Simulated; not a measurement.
# K3Li: one candidate structure, part 2 of 3

Where does K3Li go from the start given, AlF3 type (R-3c, No. 167)?

DFT PBE, scalar-relativistic, plane waves, PAW. Earlier steps stand in the parts before.

**3. Full relaxation**

File input.yaml:

```yaml
crystal:
  lattice:
    - [4.120859032, 2.3791790713, 6.9349270333]
    - [-4.120859032, 2.3791790713, 6.9349270333]
    - [0.0, -4.7583581427, 6.9349270333]
  atoms:
    - { symbol: K, position: [0.1775, 0.3225, 0.75] }
    - { symbol: K, position: [0.75, 0.1775, 0.3225] }
    - { symbol: K, position: [0.3225, 0.75, 0.1775] }
    - { symbol: K, position: [0.8225, 0.6775, 0.25] }
    - { symbol: K, position: [0.25, 0.8225, 0.6775] }
    - { symbol: K, position: [0.6775, 0.25, 0.8225] }
    - { symbol: Li, position: [0.5, 0.5, 0.5] }
    - { symbol: Li, position: [0.0, 0.0, 0.0] }
basis:
  ecutwfc: 420
kpoints:
  mp_grid: { grid: [6, 6, 6] }
hamiltonian:
  xc: pbe
scf:
  occupations: { method: gaussian, width: 0.1 }
output:
  forces: true
  stress: true
  eigenvalues: true
  write_density: true
  write_potential: true
  elf: true
  volumetric_format: npy
relax:
  adjacent_minimum: "off"
  f_tol: 0.01
  max_steps: 80
  cell: { stress_tol: 0.05 }
```

Run with:

```console
$ dft run input.yaml --threads 1 --pin off --max-ram 2560MiB --backend cpu --events-out ev --progress --plain --runs-dir out
```

Log:

```text
Warning: RAYON_NUM_THREADS=1 ignored (pool sized by the plan → 1); use --threads N
Engine: dft, x86_64-unknown-linux-gnu
Pseudopotentials: kind: paw
Pseudopotential: K, paw, valence charge 9, recommended cutoff 420 eV (normal), K.paw
Pseudopotential: Li, paw, valence charge 3, recommended cutoff 420 eV (normal), Li.paw
Functional definition: PBE
  parameter kappa = 0.804
  parameter beta = 0.06672455060314922
  exchange = pbe_x(kappa = kappa, mu = beta*pi^2/3)
  correlation = pbe_c(beta = beta)
Crystal: 8 atoms, lattice volume = 407.951 Å³
Basis set: ecut = 420 eV, 7961 PW (Γ), exchange–correlation on 120×120×120 points (8 copies of the dense FFT grid, shifted against one another)
Bands: 38, of which v1, the nominal top of the filled ones, is band 30 counted from 1 (29 counted from 0)
Symmetry: 12 space group operations
Space group: R-3c (ITA 167), of the structure as read, at distance tolerance 7.4e-5 Å
k-points: 32 of 216
Non-local potential: K, projectors of the file, l = 0: 3, l = 1: 2, l = 2: 2
Non-local potential: Li, projectors of the file, l = 0: 3, l = 1: 2, l = 2: 1
PAW form: soft (Blöchl's): semilocal exchange-correlation on the pseudo side does not see the compensation charge
PAW one-centre angular grid: K, 110 points (default); XC on 64 Gauss nodes
PAW one-centre angular grid: Li, 110 points (default); XC on 64 Gauss nodes
Initial density: superposition of atomic densities (neutral atoms: chi_scale 0, normalization atom), corrected by the library's trained network
Initial wavefunctions: pseudopotential atomic-orbital guess
Functional: x = pbe(κ = 0.804, μ = 0.2195149727645171), c = pbe(β = 0.06672455060314922)
SCF iter   1: F=—  HF=-9632.516386 eV  |F-HF|=—  |Δ(HF+E_count)|=         —  Δρ=2.02e-3  dr2=7.65e-2  ethr=1.77e-3  ⟨swp⟩=10.8  Hψ=6715  notcnv=0
preconditioner: auto → Kerker (q_TF=auto, 1.982 Å⁻¹)  [metal: Δε(μ)=0.017 eV  Ē_g=2.077 eV  σ=0.100 eV  W_gap=0.10  n_scr=58 (ndim 8)  ℏωp=5.2 eV  f_vac=0.005  D(μ)=5.62/eV (n_scr^D=26)]
SCF iter   2: F=—  HF=-9632.508892 eV  |F-HF|=—  |Δ(HF+E_count)|=   7.49e-3  Δρ=1.24e-3  dr2=2.95e-2  ethr=1.27e-4  ⟨swp⟩=1.2  Hψ=1479  notcnv=0
SCF iter   3: F=—  HF=-9632.501240 eV  |F-HF|=—  |Δ(HF+E_count)|=   7.65e-3  Δρ=2.63e-4  dr2=1.21e-3  ethr=4.91e-5  ⟨swp⟩=2.0  Hψ=1271  notcnv=0
SCF iter   4: F=—  HF=-9632.500945 eV  |F-HF|=—  |Δ(HF+E_count)|=   2.94e-4  Δρ=5.63e-5  dr2=3.59e-5  ethr=2.02e-6  ⟨swp⟩=2.1  Hψ=1293  notcnv=0  defer=2
SCF iter   5: F=—  HF=-9632.501202 eV  |F-HF|=—  |Δ(HF+E_count)|=   2.57e-4  Δρ=2.20e-5  dr2=7.94e-6  ethr=5.99e-8  ⟨swp⟩=2.0  Hψ=1330  notcnv=0  defer=8
SCF iter   6: F=—  HF=-9632.501203 eV  |F-HF|=—  |Δ(HF+E_count)|=   1.43e-6  Δρ=1.10e-5  dr2=1.86e-6  ethr=1.32e-8  ⟨swp⟩=2.0  Hψ=1270  notcnv=0  defer=8
SCF iter   7: F=—  HF=-9632.501203 eV  |F-HF|=—  |Δ(HF+E_count)|=   1.53e-7  Δρ=4.13e-6  dr2=3.58e-7  ethr=3.10e-9  ⟨swp⟩=2.0  Hψ=1268  notcnv=0  defer=8
SCF iter   8: F=-9632.501203 eV  HF=-9632.501203 eV  |F-HF|=1.53e-10  |Δ(HF+E_count)|=   1.75e-8  Δρ=1.73e-6  dr2=4.14e-8  ethr=1.67e-10  ⟨swp⟩=15.9  Hψ=8042  notcnv=0
SCF 1 converged in 8 iterations: F = -9632.501203 eV  dr2 = 4.14e-8
relax step   1: F+E_penalty+E_count = -9632.50120337 eV  Δ(F+E_penalty+E_count) = +0.000e0 eV  max|allowed force component| = 3.418e-1 eV/Å  Δτ_max = 0.0000 Å  P = +3.033 GPa  Ω = 407.951 Å³  (8 SCF iters, dr2 threshold 1.00e-7 eV, accepted)
Crystal: 8 atoms, lattice volume = 467.182 Å³
Basis set: ecut = 420 eV, 9145 PW (Γ), exchange–correlation on 120×120×120 points (8 copies of the dense FFT grid, shifted against one another)
Initial density: handed on by an earlier stage of this run
Initial wavefunctions: those handed on with the density
iter 1 solved again at ethr=1.84e-4 eV; its pass at ethr=3.10e-3 eV (dr2=1.10e-1 eV) is discarded
SCF iter   1: F=—  HF=-9633.720182 eV  |F-HF|=—  |Δ(HF+E_count)|=         —  Δρ=2.21e-3  dr2=1.09e-1  ethr=1.84e-4  ⟨swp⟩=1.3  Hψ=6401  notcnv=0
preconditioner: auto → LDOS  [metal: Δε(μ)=0.023 eV  Ē_g=2.002 eV  σ=0.100 eV  W_gap=0.13  n_scr=58 (ndim 8)  ℏωp=4.9 eV  f_vac=0.021  D(μ)=5.81/eV (n_scr^D=26)  β→1.0]
SCF iter   2: F=—  HF=-9633.694826 eV  |F-HF|=—  |Δ(HF+E_count)|=   2.54e-2  Δρ=9.00e-4  dr2=1.50e-2  ethr=1.82e-4  ⟨swp⟩=2.0  Hψ=1329  notcnv=0
SCF iter   3: F=—  HF=-9633.693039 eV  |F-HF|=—  |Δ(HF+E_count)|=   1.79e-3  Δρ=4.61e-4  dr2=9.90e-4  ethr=2.49e-5  ⟨swp⟩=2.0  Hψ=1347  notcnv=0
SCF iter   4: F=—  HF=-9633.692827 eV  |F-HF|=—  |Δ(HF+E_count)|=   2.12e-4  Δρ=7.67e-5  dr2=4.04e-5  ethr=1.65e-6  ⟨swp⟩=2.0  Hψ=2130  notcnv=0
SCF iter   5: F=—  HF=-9633.693102 eV  |F-HF|=—  |Δ(HF+E_count)|=   2.76e-4  Δρ=1.46e-5  dr2=2.27e-6  ethr=6.73e-8  ⟨swp⟩=3.0  Hψ=2216  notcnv=0
SCF iter   6: F=-9633.693103 eV  HF=-9633.693103 eV  |F-HF|=1.18e-7  |Δ(HF+E_count)|=   1.06e-6  Δρ=6.24e-6  dr2=3.04e-7  ethr=1.33e-9  ⟨swp⟩=15.1  Hψ=9263  notcnv=0
SCF 2 converged in 6 iterations: F = -9633.693103 eV  dr2 = 3.04e-7
relax step   2: F+E_penalty+E_count = -9633.69310308 eV  Δ(F+E_penalty+E_count) = -1.192e0 eV  max|allowed force component| = 2.827e-1 eV/Å  Δτ_max = 0.1915 Å  P = +1.520 GPa  Ω = 467.182 Å³  energy of the carried Pulay correction = -4.080e-4 eV  (6 SCF iters, dr2 threshold 8.00e-7 eV, accepted)
Crystal: 8 atoms, lattice volume = 506.249 Å³
Basis set: ecut = 420 eV, 9877 PW (Γ), exchange–correlation on 120×120×120 points (8 copies of the dense FFT grid, shifted against one another)
iter 1 solved again at ethr=8.29e-5 eV; its pass at ethr=3.10e-3 eV (dr2=4.98e-2 eV) is discarded
SCF iter   1: F=—  HF=-9634.286779 eV  |F-HF|=—  |Δ(HF+E_count)|=         —  Δρ=1.42e-3  dr2=4.90e-2  ethr=8.29e-5  ⟨swp⟩=1.8  Hψ=6780  notcnv=0
preconditioner: auto → Kerker (q_TF=auto, 1.912 Å⁻¹)  [metal: Δε(μ)=0.034 eV  Ē_g=1.954 eV  σ=0.100 eV  W_gap=0.19  n_scr=58 (ndim 8)  ℏωp=4.7 eV  f_vac=0.005  D(μ)=6.08/eV (n_scr^D=26)]
SCF iter   2: F=—  HF=-9634.281361 eV  |F-HF|=—  |Δ(HF+E_count)|=   5.42e-3  Δρ=9.94e-4  dr2=2.66e-2  ethr=8.17e-5  ⟨swp⟩=1.0  Hψ=1216  notcnv=0
SCF iter   3: F=—  HF=-9634.275840 eV  |F-HF|=—  |Δ(HF+E_count)|=   5.52e-3  Δρ=2.28e-4  dr2=1.43e-3  ethr=4.43e-5  ⟨swp⟩=2.0  Hψ=1334  notcnv=0
SCF iter   4: F=—  HF=-9634.275579 eV  |F-HF|=—  |Δ(HF+E_count)|=   2.62e-4  Δρ=4.90e-5  dr2=2.04e-5  ethr=2.38e-6  ⟨swp⟩=2.0  Hψ=1420  notcnv=0
SCF iter   5: F=—  HF=-9634.275839 eV  |F-HF|=—  |Δ(HF+E_count)|=   2.61e-4  Δρ=2.27e-5  dr2=4.89e-6  ethr=3.39e-8  ⟨swp⟩=2.2  Hψ=2197  notcnv=0
SCF iter   6: F=—  HF=-9634.275843 eV  |F-HF|=—  |Δ(HF+E_count)|=   4.26e-6  Δρ=8.03e-6  dr2=8.13e-7  ethr=8.14e-9  ⟨swp⟩=2.0  Hψ=1346  notcnv=0
SCF iter   7: F=-9634.275844 eV  HF=-9634.275844 eV  |F-HF|=1.89e-8  |Δ(HF+E_count)|=   3.14e-7  Δρ=3.10e-6  dr2=1.90e-7  ethr=1.33e-9  ⟨swp⟩=14.5  Hψ=8751  notcnv=0
SCF 3 converged in 7 iterations: F = -9634.275844 eV  dr2 = 1.90e-7
relax step   3: F+E_penalty+E_count = -9634.27584378 eV  Δ(F+E_penalty+E_count) = -5.827e-1 eV  max|allowed force component| = 2.224e-1 eV/Å  Δτ_max = 0.1918 Å  P = +0.749 GPa  Ω = 506.249 Å³  energy of the carried Pulay correction = -6.485e-4 eV  (7 SCF iters, dr2 threshold 8.00e-7 eV, accepted)
[... 11 lines left out ...]
relax step   4: F+E_penalty+E_count = -9634.59995971 eV  Δ(F+E_penalty+E_count) = -3.241e-1 eV  max|allowed force component| = 1.599e-1 eV/Å  Δτ_max = 0.1956 Å  P = +0.281 GPa  Ω = 531.274 Å³  energy of the carried Pulay correction = -7.921e-4 eV  (6 SCF iters, dr2 threshold 8.00e-7 eV, accepted)
[... 11 lines left out ...]
relax step   5: F+E_penalty+E_count = -9634.77588636 eV  Δ(F+E_penalty+E_count) = -1.759e-1 eV  max|allowed force component| = 9.631e-2 eV/Å  Δτ_max = 0.1950 Å  P = +0.016 GPa  Ω = 541.436 Å³  energy of the carried Pulay correction = -8.483e-4 eV  (6 SCF iters, dr2 threshold 8.00e-7 eV, accepted)
[... 12 lines left out ...]
relax step   6: F+E_penalty+E_count = -9634.85561817 eV  Δ(F+E_penalty+E_count) = -7.973e-2 eV  max|allowed force component| = 1.930e-2 eV/Å  Δτ_max = 0.1952 Å  P = -0.093 GPa  Ω = 537.352 Å³  energy of the carried Pulay correction = -8.259e-4 eV  (7 SCF iters, dr2 threshold 5.80e-7 eV, accepted)
[... 12 lines left out ...]
relax step   7: F+E_penalty+E_count = -9634.86161480 eV  Δ(F+E_penalty+E_count) = -5.997e-3 eV  max|allowed force component| = 1.198e-2 eV/Å  Δτ_max = 0.0643 Å  P = -0.069 GPa  Ω = 529.208 Å³  energy of the carried Pulay correction = -7.805e-4 eV  (7 SCF iters, dr2 threshold 2.52e-8 eV, accepted)
[... 11 lines left out ...]
relax step   8: F+E_penalty+E_count = -9634.86399771 eV  Δ(F+E_penalty+E_count) = -2.383e-3 eV  max|allowed force component| = 5.899e-3 eV/Å  Δτ_max = 0.0020 Å  P = -0.031 GPa  Ω = 523.661 Å³  energy of the carried Pulay correction = -7.492e-4 eV  (6 SCF iters, dr2 threshold 1.92e-8 eV, accepted)
[... 13 lines left out ...]
relax step   9: F+E_penalty+E_count = -9634.86482704 eV  Δ(F+E_penalty+E_count) = -8.293e-4 eV  max|allowed force component| = 1.057e-3 eV/Å  Δτ_max = 0.0030 Å  P = +0.006 GPa  Ω = 518.409 Å³  energy of the carried Pulay correction = -7.192e-4 eV  (8 SCF iters, accepted)
Basis set: ecut = 420 eV, 10129 PW (Γ), exchange–correlation on 128×128×128 points (8 copies of the dense FFT grid, shifted against one another)
Initial wavefunctions: pseudopotential atomic-orbital guess (no wavefunctions were taken with the density)
iter 1 solved again at ethr=7.27e-7 eV; its pass at ethr=3.10e-3 eV (dr2=4.36e-4 eV) is discarded
SCF iter   1: F=—  HF=-9634.863616 eV  |F-HF|=—  |Δ(HF+E_count)|=         —  Δρ=1.84e-4  dr2=6.16e-6  ethr=7.27e-7  ⟨swp⟩=3.6  Hψ=9838  notcnv=0
preconditioner: auto → Kerker (q_TF=auto, 1.905 Å⁻¹)  [metal: Δε(μ)=0.037 eV  Ē_g=1.935 eV  σ=0.100 eV  W_gap=0.20  n_scr=58 (ndim 8)  ℏωp=4.6 eV  f_vac=0.000  D(μ)=6.02/eV (n_scr^D=26)]
SCF iter   2: F=—  HF=-9634.865941 eV  |F-HF|=—  |Δ(HF+E_count)|=   2.33e-3  Δρ=9.27e-5  dr2=1.50e-6  ethr=1.03e-8  ⟨swp⟩=2.0  Hψ=2199  notcnv=0
SCF iter   3: F=—  HF=-9634.866531 eV  |F-HF|=—  |Δ(HF+E_count)|=   5.90e-4  Δρ=5.51e-6  dr2=6.92e-8  ethr=2.51e-9  ⟨swp⟩=2.0  Hψ=2200  notcnv=0
SCF iter   4: F=—  HF=-9634.866533 eV  |F-HF|=—  |Δ(HF+E_count)|=   1.92e-6  Δρ=1.96e-6  dr2=4.66e-8  ethr=1.15e-10  ⟨swp⟩=2.0  Hψ=2183  notcnv=0
SCF iter   5: F=—  HF=-9634.866533 eV  |F-HF|=—  |Δ(HF+E_count)|=   1.68e-7  Δρ=3.99e-7  dr2=3.41e-9  ethr=7.76e-11  ⟨swp⟩=2.0  Hψ=2174  notcnv=0
SCF iter   6: F=-9634.866533 eV  HF=-9634.866533 eV  |F-HF|=2.00e-11  |Δ(HF+E_count)|=  7.13e-10  Δρ=1.03e-7  dr2=6.31e-11  ethr=1.00e-12  ⟨swp⟩=9.0  Hψ=6547  notcnv=0
SCF 10 converged in 6 iterations: F = -9634.866533 eV  dr2 = 6.31e-11
relax step  10: F+E_penalty+E_count = -9634.86653309 eV  Δ(F+E_penalty+E_count) = -1.706e-3 eV  max|allowed force component| = 1.131e-3 eV/Å  Δτ_max = 0.0000 Å  P = +0.014 GPa  Ω = 518.409 Å³  stress off target by 1.71e-2 GPa  SCF on the basis re-selected at this cell (its energy is not comparable with the rows above)  (6 SCF iters)
basis re-selected at this cell: Δ(F+E_penalty+E_count) = -1.706e-3 eV, ΔP = +0.008 GPa vs the last step (what re-selecting the basis moved, of the pressure what is left beyond the Pulay correction that the steps carried, after the strain that the cell walked since its last selection, with what the two solves' SCF thresholds leave and, on support functions, any second-order correction that the steps lacked; it is no measure of the basis error at this ecutwfc). The dense FFT grid was sized anew with the basis: this SCF ran on 64×64×64 points, the steps before it on 60×60×60, so part of this shift can come from that change (see relax.cell in the input reference). This SCF's stress stands 1.71e-2 GPa from its target on what of the cell is left free (relax.cell.stress_tol is 5.00e-2 GPa) and its largest allowed force component is 1.13e-3 eV/Å (relax.f_tol is 1.00e-2 eV/Å): within both
SCF converged after 6 iterations
Free energy (F): -9634.866533 eV
Harris-Foulkes:  -9634.866533 eV  (|F-HF|=2.00e-11)
Internal energy: -9634.836447 eV  (E = F + TS)
E sigma→0 (E₀):  -9634.851490 eV
Entropy (-TS):   -0.030086 eV (-3.761 meV/atom)
Fermi energy:    1.357955 eV
--- Per-component energies (eV) ---
  E_band       = -1058.032692
  E_kinetic    = 1554.357119
  E_local      = -4912.611527  (includes V_loc(G=0)·N_el)
  E_nonlocal   = 11.008325
  E_hartree    = 1745.107543
  E_xc         = -821.430938
  E_vxc        = -1002.526145  (∫ρ·V_xc dr)
  E_paw        = -4733.033423  (= ΣΔE_a)
  E_vpaw       = -198.475622  (= ΣTr[D̂ρ^β])
  E_aug_tail   = 0.000009  (compensation charges beyond the density's cutoff)
  E_ewald      = -2478.233554
  E_smearing   = -0.030086  (= −TS)
  E_closure    = -0.000000  (closes the sum)
  Σ components = -9634.866533   (vs F -9634.866533, Δ=0.00e0)
--- Forces (eV/Å), atoms counted from 1 ---
  atom   1  K     -0.00113052    -0.00000000     0.00000000
  atom   2  K      0.00056526    -0.00097906    -0.00000000
  atom   3  K      0.00056526     0.00097906     0.00000000
  atom   4  K      0.00113052     0.00000000    -0.00000000
  atom   5  K     -0.00056526     0.00097906     0.00000000
  atom   6  K     -0.00056526    -0.00097906    -0.00000000
  atom   7  Li     0.00000000    -0.00000000     0.00000000
  atom   8  Li     0.00000000     0.00000000    -0.00000000
  max |Σ_I F_I| component: 1.08e-18 eV/Å
--- Stress (GPa, compression-positive) ---
        0.017148      -0.000000       0.000000
       -0.000000       0.017148       0.000000
        0.000000       0.000000       0.008151
  P = ⅓ Tr σ = 0.0141 GPa (0.141 kbar)
--- Band table (eV; the first three rows and the last of 32) ---
  k-point 0: bands = ["-46.4676", "-46.4676", "-30.6429", "-30.6406", "-30.6406", "-30.6400", "-30.6399", "-30.6399", "-14.1589", "-14.1525", "-14.1525", "-14.1479", "-14.1392", "-14.1357", "-14.1357", "-14.1194", "-14.1187", "-14.1187", "-14.1168", "-14.1168", "-14.1149", "-14.1079", "-14.1079", "-14.1073", "-14.1073", "-14.1028", "-0.8563", "1.1649", "1.5344", "1.7024", "1.7024", "2.1821", "2.2384", "2.2796", "2.2796", "2.3321", "2.3321", "2.3471"]
  k-point 1: bands = ["-46.4676", "-46.4676", "-30.6427", "-30.6408", "-30.6405", "-30.6400", "-30.6399", "-30.6399", "-14.1577", "-14.1530", "-14.1528", "-14.1452", "-14.1425", "-14.1346", "-14.1312", "-14.1203", "-14.1198", "-14.1186", "-14.1182", "-14.1164", "-14.1145", "-14.1109", "-14.1097", "-14.1063", "-14.1060", "-14.1034", "-0.7727", "0.9080", "1.5160", "1.5758", "1.6280", "1.9449", "2.1042", "2.1380", "2.1848", "2.3734", "2.4740", "2.8165"]
  k-point 2: bands = ["-46.4676", "-46.4676", "-30.6423", "-30.6412", "-30.6404", "-30.6401", "-30.6399", "-30.6398", "-14.1560", "-14.1536", "-14.1509", "-14.1453", "-14.1400", "-14.1309", "-14.1264", "-14.1253", "-14.1218", "-14.1205", "-14.1169", "-14.1169", "-14.1152", "-14.1140", "-14.1111", "-14.1071", "-14.1052", "-14.1042", "-0.5264", "0.3785", "1.4096", "1.5372", "1.5853", "1.6814", "1.8634", "1.9099", "2.4396", "2.6980", "2.8751", "3.1713"]
  k-point 31: bands = ["-46.4676", "-46.4676", "-30.6415", "-30.6415", "-30.6402", "-30.6402", "-30.6402", "-30.6402", "-14.1458", "-14.1458", "-14.1387", "-14.1387", "-14.1387", "-14.1387", "-14.1335", "-14.1335", "-14.1210", "-14.1210", "-14.1210", "-14.1210", "-14.1125", "-14.1125", "-14.1097", "-14.1097", "-14.1097", "-14.1097", "-0.1717", "-0.1717", "1.5700", "1.5700", "1.6970", "1.6970", "1.6970", "1.6970", "2.8606", "2.8606", "3.2829", "3.2829"]
--- Relaxed structure (9 steps of the walk, 9 accepted, 1 SCFs on fresh bases) ---
  F+E_penalty+E_count = -9634.86653309 eV   max|allowed force component| = 1.131e-3 eV/Å   (the final SCF, on the basis selected at the relaxed cell)
  cell:  # Å, volume = 518.4090 Å³
    - [4.459030107984208, 2.57442223315124, 7.526638947750223]
    - [-4.459030107984208, 2.57442223315124, 7.526638947750223]
    - [1.968520201908962e-34, -5.148844466356746, 7.526638947731661]
  atoms:
    - { symbol: K, position: [0.05272618903187387, 0.44727381096812624, 0.7500000000000001] }
    - { symbol: K, position: [0.75, 0.05272618903187393, 0.4472738109681261] }
    - { symbol: K, position: [0.44727381096812624, 0.75, 0.052726189031873816] }
    - { symbol: K, position: [0.9472738109681262, 0.5527261890318739, 0.2500000000000001] }
    - { symbol: K, position: [0.25000000000000006, 0.947273810968126, 0.5527261890318739] }
    - { symbol: K, position: [0.5527261890318739, 0.25, 0.9472738109681261] }
    - { symbol: Li, position: [0.5, 0.5, 0.5] }
    - { symbol: Li, position: [8.973429979962103e-19, -1.6821609163686272e-19, -7.291269063529613e-19] }
```

Run time: 4.1 min. Hardware: 1 thread of Intel Xeon Platinum 8488C (Sapphire Rapids), shared host; peak memory 0.97 GiB.

Relaxation path:

| step | energy from step 1 (eV/cell) | largest force component (eV/Å) | pressure (GPa) | volume (Å³) |
| --- | --- | --- | --- | --- |
| 1 | 0.0000 | 0.3418 | 3.03 | 407.95 |
| 2 | -1.1919 | 0.2827 | 1.52 | 467.18 |
| 3 | -1.7746 | 0.2224 | 0.75 | 506.25 |
| 4 | -2.0988 | 0.1599 | 0.28 | 531.27 |
| 5 | -2.2747 | 0.0963 | 0.02 | 541.44 |
| 6 | -2.3544 | 0.0193 | -0.09 | 537.35 |
| 7 | -2.3604 | 0.0120 | -0.07 | 529.21 |
| 8 | -2.3628 | 0.0059 | -0.03 | 523.66 |
| 9 | -2.3636 | 0.0011 | 0.01 | 518.41 |
| 10 | -2.3653 | 0.0011 | 0.01 | 518.41 |

Step 1 is the start. Step 10 repeats the geometry before it on a plane-wave basis chosen anew for that cell, so its energy need not be comparable with the rows above.

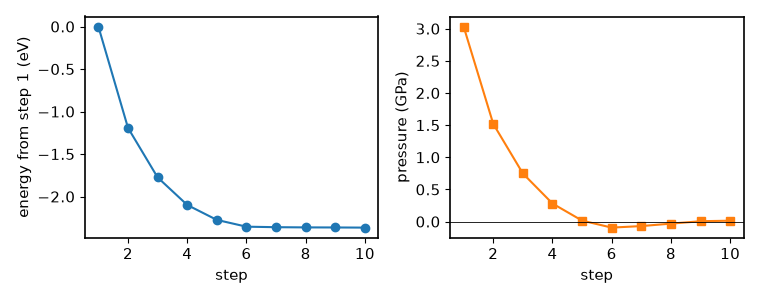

Energy and pressure along the relaxation.

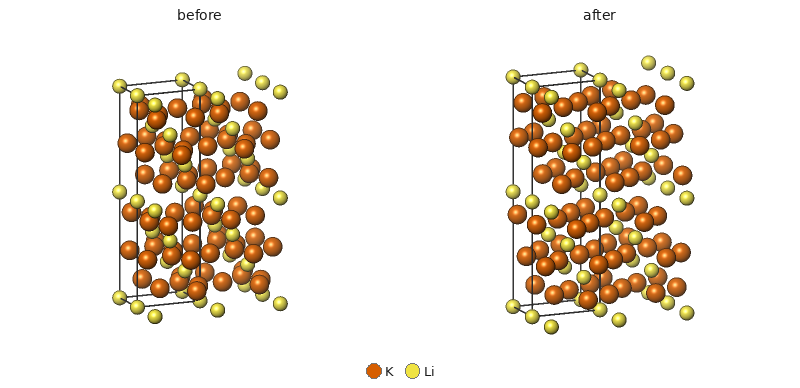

Before and after, at one scale.

Lengths and angles in the start's conventional setting:

|  | before | after | change |
| --- | --- | --- | --- |
| a (Å) | 8.242 | 8.918 | +8.2 % |
| b (Å) | 8.242 | 8.918 | +8.2 % |
| c (Å) | 20.805 | 22.580 | +8.5 % |
| volume (Å³/atom) | 50.99 | 64.80 | +27.1 % |
| shortest distance (Å) | 3.004 | 3.642 | +21.2 % |
| space group (0.01 Å) | R-3c | R-3c | same |

Forces and stress were held to the start's 12 operations: a distortion of lower symmetry was not tested.

The maps below are laid out on this run's own conventional cell (a, b, c = 8.918, 8.918, 22.580 Å).

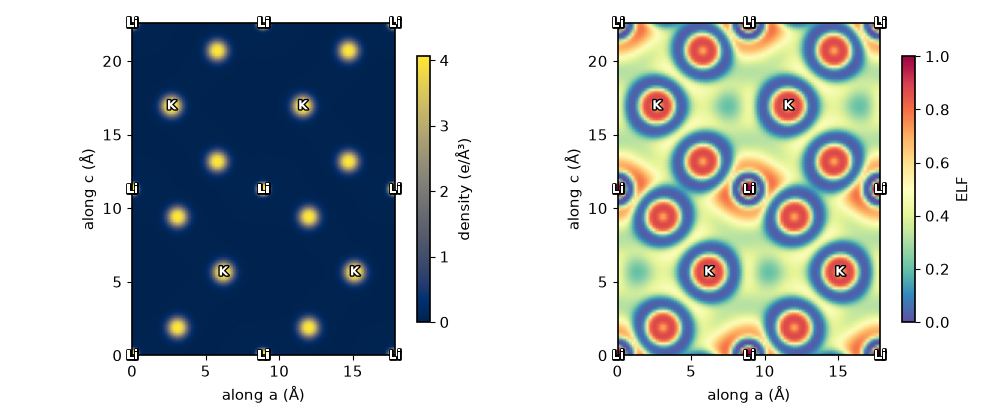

Density (left) and ELF (right) in a lattice plane of the grid's cell (edges 8.92 and 22.58 Å, at 0.000 of the third edge), which holds K and Li. Only atoms in the plane are labelled; the density scale stops at 4.06 e/Å³. Both are smooth fields of the valence electrons: close to the nuclei they are not physical.

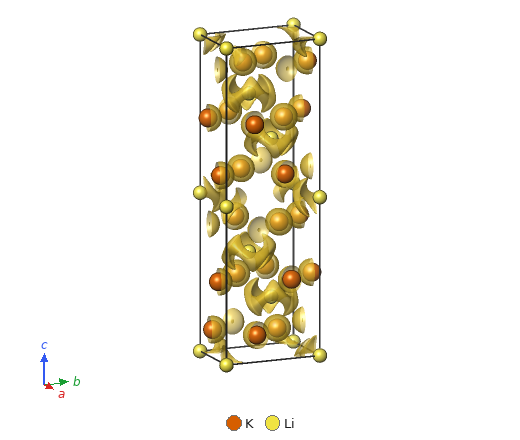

Surface of ELF = 0.73, drawn in one cell.

The highest ELF values outside the cores: 0.79 beside Li, off the lines to its neighbours, 1.7 Å from Li.

[end of part 2 of 3]
